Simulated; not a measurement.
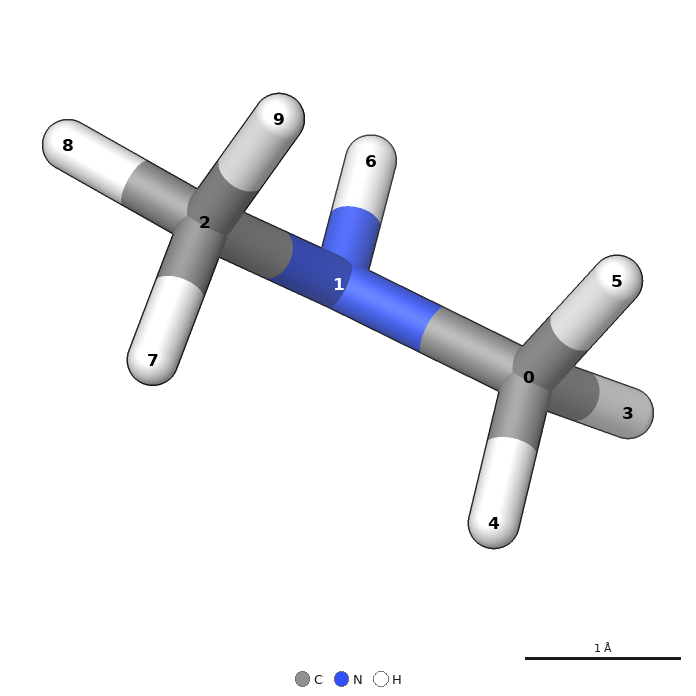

The structure as it stands in the input. Atoms are numbered from 0, in the order of the input.

Input:

```yaml
crystal:
  periodic: [false, false, false]
  atoms:
    - {symbol: C, position_ang: [-0.856665, 0.407255, -0.748840]}
    - {symbol: N, position_ang: [-0.459882, -0.174422, 0.512500]}
    - {symbol: C, position_ang: [0.945843, -0.503940, 0.558500]}
    - {symbol: H, position_ang: [-1.910570, 0.690545, -0.713970]}
    - {symbol: H, position_ang: [-0.740740, -0.334776, -1.544452]}
    - {symbol: H, position_ang: [-0.268381, 1.295141, -1.038887]}
    - {symbol: H, position_ang: [-0.689095, 0.456927, 1.268572]}
    - {symbol: H, position_ang: [1.158336, -1.294752, -0.167110]}
    - {symbol: H, position_ang: [1.207409, -0.885686, 1.547458]}
    - {symbol: H, position_ang: [1.613746, 0.343708, 0.326239]}
basis:
  gaussian: {orbitals: def2-SVP}
hamiltonian: {xc: {name: r2SCAN}, dispersion: rvv10}
md: {timestep: 1 fs, n_steps: 30, ensemble: nvt_langevin, temperature: 300, initial_velocities: maxwell_boltzmann, friction: 0.01, seed: 443}
```

It was started with:

```sh
dft run in.yaml --threads 2 --pin off --events-out ev --progress --plain --max-ram 32768MiB --backend cpu
```

Output (its end):

```
mean field -3671.38132901 eV, -134.9207752896 hartree, gradient 1.6e-5 eV, S^2 0.000000; 1 other end points of the search recorded, 0 dependent functions left out
the calculation of the forces begins
reference -3671.38133780 eV, -134.9207756124 hartree; 13, 13 occupied and 64, 64 virtual orbitals, 894 factors
md step    30: t =    30.00 fs  T =   132.2 K  F+E_penalty+E_count = -3671.38132901 eV  E_kin = 0.170924 eV  (44 SCF iters)
Total energy: -3671.38133780 eV, -134.9207756124 hartree
Atom 0 at    -0.869359     0.426006    -0.738801 Å, force    -1.285955     1.989702     1.890234 eV/Å
Atom 1 at    -0.407271    -0.130008     0.512436 Å, force    -1.182038     0.198595     0.000971 eV/Å
Atom 2 at     0.954411    -0.496752     0.406510 Å, force     0.954546    -0.598943     1.752124 eV/Å
Atom 3 at    -1.946588     0.726386    -0.580906 Å, force     0.712726    -0.182897    -0.463011 eV/Å
Atom 4 at    -0.824239    -0.305273    -1.507945 Å, force     0.124063    -0.923155    -1.126885 eV/Å
Atom 5 at    -0.309632     1.361640    -1.051164 Å, force    -0.183721    -0.521947    -0.064881 eV/Å
Atom 6 at    -0.676965     0.442398     1.331998 Å, force     0.537739    -0.271448    -0.690447 eV/Å
Atom 7 at     0.997768    -1.342268    -0.303564 Å, force     0.428857     0.359133    -0.415760 eV/Å
Atom 8 at     1.269867    -1.021512     1.393123 Å, force     0.023431     1.187409    -1.227934 eV/Å
Atom 9 at     1.616072     0.398513     0.097140 Å, force    -0.129650    -1.236447     0.345589 eV/Å
Dipole moment:     0.013732     0.129805     0.042269 e Å
```

Self-consistency was reached.

Time and hardware: the run behind this (10 atoms in its input) took 2.3 min of wall time on 2 threads (processor not recorded). The program was a development build.
